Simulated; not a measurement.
Run report: EuPd₃B, single-point calculation

EuPd₃B (Pm-3m, 5 atoms in the cell), computed with DFT PBE, scalar-relativistic, plane waves, PAW, spin-polarised.

The structure was built on a prototype by a generator; it need not be a known phase. Figures and captions count atoms from 1; the log counts them from 0 in places.

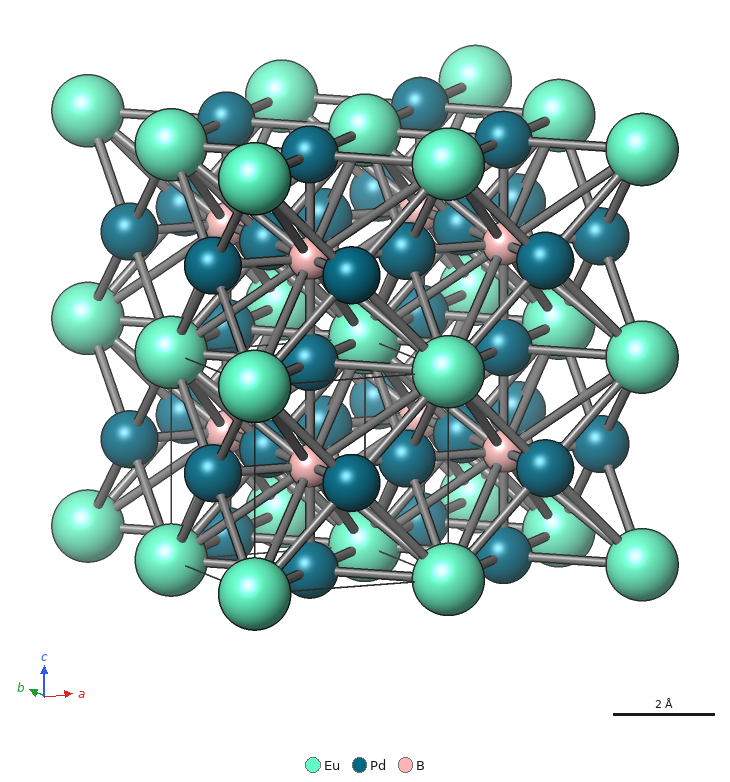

The structure as given in the input (ball-and-stick view of the cell of the calculation, repeated 2 × 2 × 2, seen slightly off an axis). An atom can appear more than once, as a periodic image.

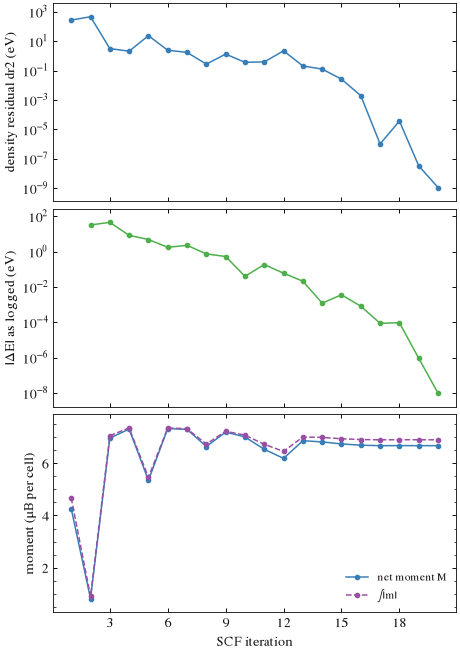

Convergence of the self-consistent field: density residual dr2, size of the energy change and magnetic moment against the SCF iteration. The residual falls unevenly and jumps up by a factor of two or more 4 times on the way down. The net moment goes from 4.3 to 6.7 μB per cell, with excursions between 0.8 and 7.3 on the way.

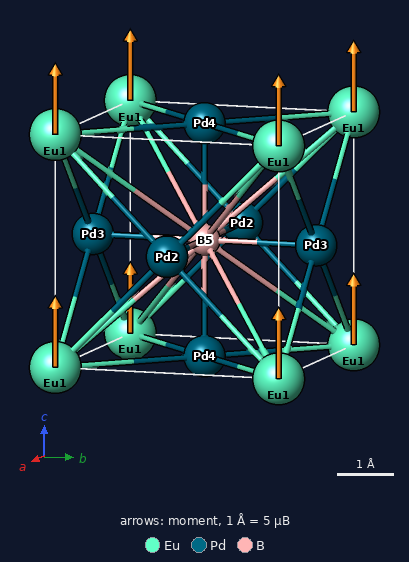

Magnetic moments of the sites as orange arrows (ball-and-stick view of the cell of the calculation, seen slightly off an axis; atoms are numbered from 1 in the order of the input); small moments hardly show. The run is collinear, so the axis drawn is arbitrary. Site moments: Eu1 (6.59 μB). They are counted near the atoms and needn't add up to the moment of the cell.

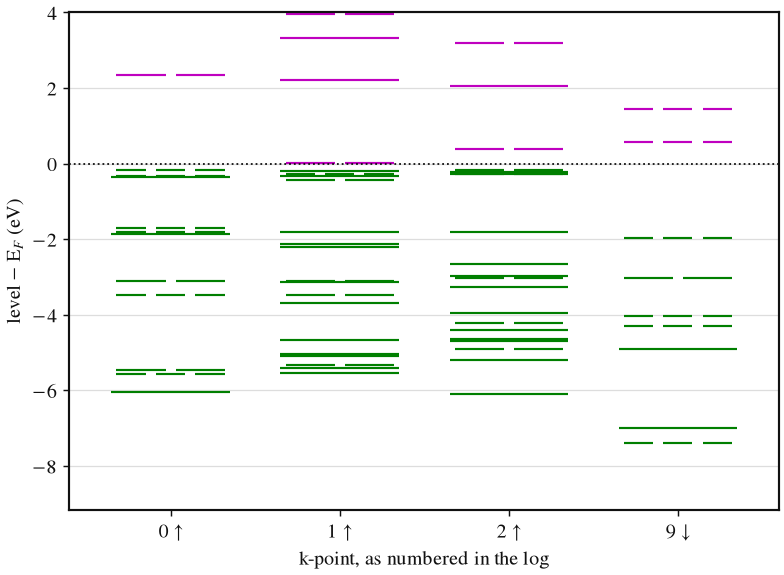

Kohn–Sham levels near the Fermi level (dotted) at the few k-points that the log prints; levels within 0.02 eV of each other stand side by side. The system is metallic on the full mesh.

These pictures come from the run below.

Input file
```yaml
crystal:
  lattice:
    - [4.20993989, 0.0, 0.0]
    - [0.0, 4.20993989, 0.0]
    - [0.0, 0.0, 4.20993989]
  atoms:
    - { symbol: Eu, position: [0.0, 0.0, 0.0], spin: 7.0 }
    - { symbol: Pd, position: [0.0, 0.5, 0.5] }
    - { symbol: Pd, position: [0.5, 0.0, 0.5] }
    - { symbol: Pd, position: [0.5, 0.5, 0.0] }
    - { symbol: B, position: [0.5, 0.5, 0.5] }
basis:
  ecutwfc: 420
kpoints:
  mp_grid: { grid: [4, 4, 4] }
hamiltonian:
  xc: pbe
scf:
  occupations: { method: gaussian, width: 0.1 }
  lower_state_search: "off"
output:
  forces: true
  stress: true
  eigenvalues: true
  populations: true
  hubbard: { sites: [{ species: Eu, l: f }] }
magnetization:
  spin_polarized: true
```

Launch command:
```bash
dft run input.yaml --threads 8 --pin off --max-ram 14336MiB --backend cpu --events-out ev --progress --plain --runs-dir out
```

What the program printed
```
Eu: projections on atomic orbitals take those of the free atom [Kr 4d10] 4f7 5s2 5p6 5d0 6s2, of charge +0.00 (hamiltonian.pseudopotentials.projection_atoms); the dataset's partial waves leave at most 1.0e-3 of an orbital's norm unspanned inside its sphere
Engine: dft, aarch64-unknown-linux-gnu
Pseudopotentials: kind: paw
Pseudopotential: Eu, paw, valence charge 17, recommended cutoff 420 eV (normal), Eu.paw
Pseudopotential: Pd, paw, valence charge 18, recommended cutoff 420 eV (normal), Pd.paw
Pseudopotential: B, paw, valence charge 3, recommended cutoff 420 eV (normal), B.paw
Functional definition: PBE
  parameter kappa = 0.804
  parameter beta = 0.06672455060314922
  exchange = pbe_x(kappa = kappa, mu = beta*pi^2/3)
  correlation = pbe_c(beta = beta)
Crystal: 5 atoms, lattice volume = 74.615 Å³
Basis set: ecut = 420 eV, 1419 PW (Γ), exchange–correlation on 60×60×60 points (8 copies of the dense FFT grid, shifted against one another)
Bands: 49, of which v1, the nominal top of the filled ones, is band 37 counted from 1 (36 counted from 0)
Symmetry: 48 space group operations
Space group: Pm-3m (ITA 221), of the structure as read, at distance tolerance 4.2e-5 Å
Magnetic group: BNS 221.92 (UNI 1594), of the structure as read, at distance tolerance 4.2e-5 Å
k-points: 10 of 64
Non-local potential: Eu, projectors of the file, l = 0: 3, l = 1: 2, l = 2: 2, l = 3: 3
Non-local potential: Pd, projectors of the file, l = 0: 2, l = 1: 2, l = 2: 2, l = 3: 1
Non-local potential: B, projectors of the file, l = 0: 2, l = 1: 2, l = 2: 1
PAW form: soft (Blöchl's): semilocal exchange-correlation on the pseudo side does not see the compensation charge
PAW one-centre angular grid: Eu, 590 points (default); XC on 64 Gauss nodes
PAW one-centre angular grid: Pd, 590 points (default); XC on 64 Gauss nodes
PAW one-centre angular grid: B, 110 points (default); XC on 64 Gauss nodes
Initial density: superposition of atomic densities (chi_scale 0.1, normalization cell)
Starting moments: Σ|m| = 7 μB on 1 of 5 sites
Initial wavefunctions: pseudopotential atomic-orbital guess
Functional: x = pbe(κ = 0.804, μ = 0.2195149727645171), c = pbe(β = 0.06672455060314922)
SCF iter   1: F=—  HF=-29854.044725 eV  |F-HF|=—  |Δ(HF+E_count)|=         —  Δρ=2.90e-1 (↑2.90e-1 ↓2.45e-1)  dr2=2.71e2  dr2_m=3.82e0  M=4.264 μB ∫|m|=4.674 μB  β_m=0.30  ethr=3.10e-3  ⟨swp⟩=6.4  Hψ=3257  notcnv=0  defer=2
preconditioner: auto → Kerker (q_TF=auto, 2.725 Å⁻¹)  [metal: Δε(μ)=0.011 eV  Ē_g=7.986 eV  σ=0.100 eV  W_gap=0.06  n_scr=26 (ndim 8)  ℏωp=29.8 eV  f_vac=0.000  D(μ)=27.38/eV (n_scr^D=690)]
spin=Collinear: Kerker preconditioning applied to the charge; magnetization (m = ρ↑ − ρ↓) channel mixes plain (no charge-response kernel on spin).
SCF iter   2: F=—  HF=-29886.242000 eV  |F-HF|=—  |Δ(HF+E_count)|=    3.22e1  Δρ=5.65e-1 (↑5.65e-1 ↓2.30e-1)  dr2=4.57e2  dr2_m=2.22e1  M=0.810 μB ∫|m|=0.896 μB  β_m=0.30  ethr=3.10e-3  ⟨swp⟩=7.5  Hψ=2919  notcnv=0  defer=80
SCF iter   3: F=—  HF=-29840.941269 eV  |F-HF|=—  |Δ(HF+E_count)|=    4.53e1  Δρ=2.45e-1 (↑2.45e-1 ↓2.21e-1)  dr2=3.12e0  dr2_m=3.68e1  M=6.963 μB ∫|m|=7.057 μB  β_m=1.00  ethr=3.10e-3  ⟨swp⟩=4.7  Hψ=2250  notcnv=1  defer=89
SCF iter   4: F=—  HF=-29832.674682 eV  |F-HF|=—  |Δ(HF+E_count)|=    8.27e0  Δρ=5.94e-2 (↑5.94e-2 ↓2.38e-2)  dr2=2.07e0  dr2_m=9.64e-1  M=7.313 μB ∫|m|=7.355 μB  β_m=1.00  ethr=3.10e-3  ⟨swp⟩=3.4  Hψ=1992  notcnv=0  defer=64
SCF iter   5: F=—  HF=-29837.515720 eV  |F-HF|=—  |Δ(HF+E_count)|=    4.84e0  Δρ=1.67e-1 (↑1.67e-1 ↓2.51e-2)  dr2=2.36e1  dr2_m=4.88e0  M=5.346 μB ∫|m|=5.461 μB  β_m=0.30  ethr=2.80e-3  ⟨swp⟩=3.8  Hψ=1850  notcnv=0  defer=59
SCF iter   6: F=—  HF=-29839.262410 eV  |F-HF|=—  |Δ(HF+E_count)|=    1.75e0  Δρ=6.69e-2 (↑6.69e-2 ↓1.40e-2)  dr2=2.41e0  dr2_m=1.07e0  M=7.333 μB ∫|m|=7.355 μB  β_m=1.00  ethr=2.80e-3  ⟨swp⟩=3.7  Hψ=1853  notcnv=0  defer=56
SCF iter   7: F=—  HF=-29841.532726 eV  |F-HF|=—  |Δ(HF+E_count)|=    2.27e0  Δρ=4.08e-2 (↑4.08e-2 ↓8.16e-3)  dr2=1.72e0  dr2_m=2.18e-1  M=7.300 μB ∫|m|=7.324 μB  β_m=1.00  ethr=2.80e-3  ⟨swp⟩=2.1  Hψ=1430  notcnv=0  defer=57
SCF iter   8: F=—  HF=-29842.273061 eV  |F-HF|=—  |Δ(HF+E_count)|=   7.40e-1  Δρ=2.24e-2 (↑2.24e-2 ↓6.07e-3)  dr2=2.72e-1  dr2_m=1.20e-1  M=6.643 μB ∫|m|=6.736 μB  β_m=0.30  ethr=2.33e-3  ⟨swp⟩=3.0  Hψ=1623  notcnv=0  defer=57
Mixer restart at iter 8: flushing history
spin-set hold released at iteration 8 (site moments contracting): the magnetisation degrees of freedom join the quasi-Newton model from the next iteration; the mixer history was flushed
SCF iter   9: F=—  HF=-29842.801366 eV  |F-HF|=—  |Δ(HF+E_count)|=   5.28e-1  Δρ=3.69e-2 (↑3.69e-2 ↓5.80e-3)  dr2=1.32e0  dr2_m=1.96e-1  M=7.195 μB ∫|m|=7.227 μB  β_m=0.39  ethr=3.68e-4  ⟨swp⟩=2.5  Hψ=1829  notcnv=0  defer=56  recentre
SCF iter  10: F=—  HF=-29842.841237 eV  |F-HF|=—  |Δ(HF+E_count)|=   3.99e-2  Δρ=1.76e-2 (↑1.76e-2 ↓3.98e-3)  dr2=3.64e-1  dr2_m=3.80e-2  M=7.010 μB ∫|m|=7.080 μB  β_m=0.70  ethr=3.68e-4  ⟨swp⟩=2.6  Hψ=1465  notcnv=0  defer=56
SCF iter  11: F=—  HF=-29843.027374 eV  |F-HF|=—  |Δ(HF+E_count)|=   1.86e-1  Δρ=2.38e-2 (↑2.38e-2 ↓3.70e-3)  dr2=3.86e-1  dr2_m=1.12e-1  M=6.536 μB ∫|m|=6.726 μB  β_m=0.67  ethr=3.68e-4  ⟨swp⟩=2.5  Hψ=1764  notcnv=0  defer=58
SCF iter  12: F=—  HF=-29843.087075 eV  |F-HF|=—  |Δ(HF+E_count)|=   5.97e-2  Δρ=5.21e-2 (↑5.21e-2 ↓6.29e-3)  dr2=2.20e0  dr2_m=4.75e-1  M=6.189 μB ∫|m|=6.456 μB  β_m=0.68  ethr=3.68e-4  ⟨swp⟩=1.7  Hψ=1073  notcnv=0  defer=58  recentre
SCF iter  13: F=—  HF=-29843.065936 eV  |F-HF|=—  |Δ(HF+E_count)|=   2.11e-2  Δρ=1.46e-2 (↑1.46e-2 ↓1.86e-3)  dr2=2.04e-1  dr2_m=3.37e-2  M=6.865 μB ∫|m|=7.008 μB  β_m=0.84  ethr=3.68e-4  ⟨swp⟩=2.5  Hψ=1215  notcnv=0  defer=58
SCF iter  14: F=—  HF=-29843.064715 eV  |F-HF|=—  |Δ(HF+E_count)|=   1.22e-3  Δρ=1.21e-2 (↑1.21e-2 ↓9.87e-4)  dr2=1.26e-1  dr2_m=2.42e-2  M=6.820 μB ∫|m|=6.992 μB  β_m=0.48  ethr=2.76e-4  ⟨swp⟩=1.1  Hψ=1079  notcnv=0  defer=58
SCF iter  15: F=—  HF=-29843.061114 eV  |F-HF|=—  |Δ(HF+E_count)|=   3.60e-3  Δρ=5.45e-3 (↑5.45e-3 ↓4.88e-4)  dr2=2.60e-2  dr2_m=5.10e-3  M=6.742 μB ∫|m|=6.940 μB  β_m=0.48  ethr=1.70e-4  ⟨swp⟩=1.6  Hψ=1068  notcnv=0  defer=58
SCF iter  16: F=—  HF=-29843.060296 eV  |F-HF|=—  |Δ(HF+E_count)|=   8.17e-4  Δρ=1.54e-3 (↑1.54e-3 ↓1.56e-4)  dr2=1.96e-3  dr2_m=4.46e-4  M=6.694 μB ∫|m|=6.911 μB  β_m=0.59  ethr=3.51e-5  ⟨swp⟩=1.2  Hψ=928  notcnv=0  defer=58
SCF iter  17: F=—  HF=-29843.060208 eV  |F-HF|=—  |Δ(HF+E_count)|=   8.78e-5  Δρ=3.83e-5 (↑2.25e-5 ↓3.83e-5)  dr2=1.02e-6  dr2_m=3.78e-7  M=6.675 μB ∫|m|=6.900 μB  β_m=0.71  ethr=2.65e-6  ⟨swp⟩=1.7  Hψ=1027  notcnv=0  defer=58
SCF iter  18: F=—  HF=-29843.060303 eV  |F-HF|=—  |Δ(HF+E_count)|=   9.46e-5  Δρ=2.24e-4 (↑2.24e-4 ↓2.79e-5)  dr2=3.70e-5  dr2_m=9.18e-6  M=6.678 μB ∫|m|=6.902 μB  β_m=0.71  ethr=1.37e-9  ⟨swp⟩=2.9  Hψ=1822  notcnv=0  defer=58
iter 19 met the thresholds in force, and the SCF goes on: an eigenvalue changes by 0.73 meV, over its tolerance of 0.50 meV (output.eigenvalues, Limitations)
SCF iter  19: F=-29843.060302 eV  HF=-29843.060302 eV  |F-HF|=1.04e-8  |Δ(HF+E_count)|=   9.33e-7  Δρ=7.27e-6 (↑7.27e-6 ↓3.49e-6)  dr2=3.33e-8  dr2_m=1.44e-8  M=6.676 μB ∫|m|=6.901 μB  β_m=0.76  ethr=1.35e-10  ⟨swp⟩=11.3  Hψ=5451  notcnv=0
SCF iter  20: F=-29843.060302 eV  HF=-29843.060302 eV  |F-HF|=6.84e-10  |Δ(HF+E_count)|=   9.86e-9  Δρ=1.32e-6 (↑1.32e-6 ↓9.11e-7)  dr2=1.11e-9  dr2_m=4.43e-10  M=6.676 μB ∫|m|=6.901 μB  ethr=4.50e-11  ⟨swp⟩=1.8  Hψ=2769  notcnv=0
SCF 1 converged in 20 iterations: F = -29843.060302 eV  dr2 = 1.11e-9
  greatest PAW one-centre occupation: 1.001 electrons in one spin orbital (limit 2), on the Eu atom at site 0 (counted from 0), in its partial waves of l = 0
SCF converged after 20 iterations
an eigenvalue changed by more than its tolerance at an iteration that met the thresholds in force, so the SCF went on 1 time: the last check found none over its tolerance
Magnetization: 6.6764 μB (40.3382 up, 33.6618 down)
Absolute magnetization: 6.9008 μB (∫|ρ↑−ρ↓|, with the PAW one-centre terms)
Spin contamination: 0.2156 ħ² per cell (⟨S²⟩ above its minimum at these occupations)
Per-site moments (μB) at R_I (Å): [(6.592567470387239, 1.2279617809002836), (-0.022175468246752383, 0.8683001023125), (-0.022175468246752924, 0.8683001023125), (-0.022175468246753344, 0.8683001023125), (-0.02661885679208535, 0.8683001023125)]
Free energy (F): -29843.060302 eV
Harris-Foulkes:  -29843.060302 eV  (|F-HF|=6.84e-10)
Internal energy: -29843.024329 eV  (E = F + TS)
E sigma→0 (E₀):  -29843.042316 eV
Entropy (-TS):   -0.035973 eV (-7.195 meV/atom)
Fermi energy:    18.942048 eV
--- Per-component energies (eV) ---
  E_band       = -369.490351
  E_kinetic    = 1958.716449
  E_local      = -7377.827371  (includes V_loc(G=0)·N_el)
  E_nonlocal   = 1123.054371
  E_hartree    = 3010.276502
  E_xc         = -724.234678
  E_vxc        = -887.627168  (∫ρ·V_xc dr)
  E_paw        = -17711.764120  (= ΣΔE_a)
  E_vpaw       = -1206.361604  (= ΣTr[D̂ρ^β])
  E_aug_tail   = 0.000632  (compensation charges beyond the density's cutoff)
  E_ewald      = -10121.246114
  E_smearing   = -0.035973  (= −TS)
  E_closure    = -0.000000  (closes the sum)
  Σ components = -29843.060302   (vs F -29843.060302, Δ=0.00e0)
--- Forces (eV/Å), atoms counted from 1 ---
  atom   1  Eu    -0.00000000     0.00000000     0.00000000
  atom   2  Pd     0.00000000    -0.00000000    -0.00000000
  atom   3  Pd     0.00000000    -0.00000000    -0.00000000
  atom   4  Pd     0.00000000    -0.00000000    -0.00000000
  atom   5  B      0.00000000    -0.00000000     0.00000000
  max |Σ_I F_I| component: 5.69e-29 eV/Å
--- Stress (GPa, compression-positive) ---
       16.690995      -0.000000       0.000000
        0.000000      16.690995       0.000000
        0.000000       0.000000      16.690995
  P = ⅓ Tr σ = 16.6910 GPa (166.910 kbar)
--- Band table (eV; the first three rows and the last of 20) ---
  k-point 0 ↑: bands = ["-66.3687", "-66.3495", "-66.3495", "-32.3387", "-32.3387", "-32.3387", "-31.9918", "-31.9918", "-31.9918", "-31.9858", "-31.9858", "-31.9858", "-22.1705", "-0.9523", "-0.9523", "-0.9523", "8.0997", "12.8882", "13.3791", "13.3791", "13.3791", "13.4889", "13.4889", "15.4772", "15.4772", "15.4772", "15.8302", "15.8302", "17.0787", "17.1228", "17.1228", "17.1228", "17.2359", "17.2359", "17.2359", "18.5895", "18.6214", "18.6214", "18.6214", "18.7610", "18.7610", "18.7610", "21.2847", "21.2847", "24.5341", "24.5341", "24.5341", "25.2864", "26.3452"]
  k-point 1 ↑: bands = ["-66.3663", "-66.3520", "-66.3495", "-32.3358", "-32.3358", "-32.3328", "-31.9986", "-31.9928", "-31.9928", "-31.9876", "-31.9876", "-31.9863", "-22.1662", "-1.0517", "-0.9608", "-0.9608", "8.5360", "13.4035", "13.5384", "13.6097", "13.6097", "13.8540", "13.9040", "14.2628", "15.2519", "15.4731", "15.4731", "15.8199", "15.8458", "15.8458", "16.7416", "16.8099", "17.1236", "18.5154", "18.5154", "18.6242", "18.6578", "18.6690", "18.6690", "18.7424", "18.9565", "18.9565", "21.1569", "22.2742", "22.9119", "22.9119", "24.3716", "25.2261", "25.6784"]
  k-point 2 ↑: bands = ["-66.3623", "-66.3560", "-66.3495", "-32.3329", "-32.3329", "-32.3266", "-32.0057", "-31.9947", "-31.9947", "-31.9887", "-31.9887", "-31.9868", "-22.1619", "-1.1479", "-0.9694", "-0.9694", "9.1440", "12.8382", "13.7500", "14.0494", "14.0494", "14.2454", "14.2928", "14.5460", "14.7208", "14.7208", "14.9764", "15.6899", "15.9204", "15.9204", "15.9640", "16.2867", "17.1243", "18.6566", "18.6786", "18.6786", "18.7010", "18.7273", "18.7781", "18.7781", "19.3221", "19.3221", "20.9887", "22.1386", "22.1386", "23.0833", "24.2243", "24.6491", "24.7683"]
  k-point 9 ↓: bands = ["-66.3761", "-66.3761", "-66.3761", "-32.4613", "-32.2911", "-32.2911", "-32.0669", "-32.0669", "-32.0669", "-31.9643", "-31.9643", "-31.9643", "-19.1836", "1.0989", "1.0989", "1.0989", "11.5501", "11.5501", "11.5501", "11.9486", "14.0329", "14.6518", "14.6518", "14.6518", "14.9216", "14.9216", "14.9216", "15.9194", "15.9194", "16.9601", "16.9601", "16.9601", "19.5202", "19.5202", "19.5202", "20.3942", "20.3942", "20.3942", "23.1808", "23.1808", "23.1808", "23.1846", "23.2418", "23.2418", "23.2418", "25.5774", "25.5774", "26.5226", "26.5226"]
--- Löwdin populations: 5 sites ---
  site symbol       q [e]    m [muB]
     0     Eu     17.8184     6.8088
     1     Pd     17.1536    -0.0164
     2     Pd     17.1536    -0.0164
     3     Pd     17.1536    -0.0164
     4      B      4.3194    -0.0819
  spilling = 0.005426 (of n_electrons = 74.000000)
--- Occupation matrices: 1 shell (Löwdin-built; ε = 2.00e-2, provisional) ---
  Eu0 f_4F: site group Oh (m-3m)
  Eu0 f_4F up     Tr n = 6.6895  λ = 0.920 0.920 0.920 0.977 0.977 0.977 0.998  [3× z(x2-y2) 0.33 (T2u 1.00) T2u(1.00) | 3× z3 0.33 (T1u 1.00) T1u(1.00) | xyz 1.00 (A2u 1.00) A2u(1.00)]
  Eu0 f_4F dn     Tr n = 0.0606  λ = 0.007 0.008 0.008 0.008 0.010 0.010 0.010  [7× z3 0.14 (T1u 0.43) T1u(0.43)]
  Tr n, λ and their labels are of the run-group-symmetrised matrices; stabiliser: 48 of 96 elements of G0×{1,Θ} (closed), max defect 3.8e-15 at τ = 4.2e-3
```

File populations.tsv
```
# site	symbol	l	j	q_up	q_dn
# orbitals = lowdin
# n_electrons = 74.000000
# spilling = 0.005426
# projection_atom_Eu: [Kr 4d10] 4f7 5s2 5p6 5d0 6s2
0	Eu	0_5S	-	0.979299	0.982265
0	Eu	0_6S	-	0.475927	0.441133
0	Eu	1_5P	-	2.993970	2.989481
0	Eu	2_5D	-	1.174942	1.031297
0	Eu	3_4F	-	6.689500	0.060612
1	Pd	0_4S	-	0.991006	0.990048
1	Pd	1_4P	-	2.989842	2.989462
1	Pd	2_4D	-	4.587729	4.605470
2	Pd	0_4S	-	0.991006	0.990048
2	Pd	1_4P	-	2.989842	2.989462
2	Pd	2_4D	-	4.587729	4.605470
3	Pd	0_4S	-	0.991006	0.990048
3	Pd	1_4P	-	2.989842	2.989462
3	Pd	2_4D	-	4.587729	4.605470
4	B	0_2S	-	0.652809	0.658871
4	B	1_2P	-	1.465951	1.541784
```

Summary

| quantity | value |
| --- | --- |
| outcome | converged |
| space group (tolerance 0.01 Å) | Pm-3m (221) |
| electrons treated | 74 |
| free energy | −29843.0603 eV |
| Fermi energy | 18.942 eV |
| gap on the k-point mesh | none (metallic) |
| net moment of the cell | 6.68 μB |
| integrated absolute moment | 6.90 μB |
| pressure | 16.69 GPa |
| largest force (length of the vector) | under 0.001 eV/Å |
| hardware | 8 threads of Arm Neoverse V1, 24 GiB of memory available, shared host |
| wall time | 2.1 s (CPU time 13 s) |
| peak memory | 0.49 GiB |

Notes

The electronic state found may not be the lowest one. The cell is under a pressure of 16.7 GPa at this level, so it is not at its equilibrium volume.
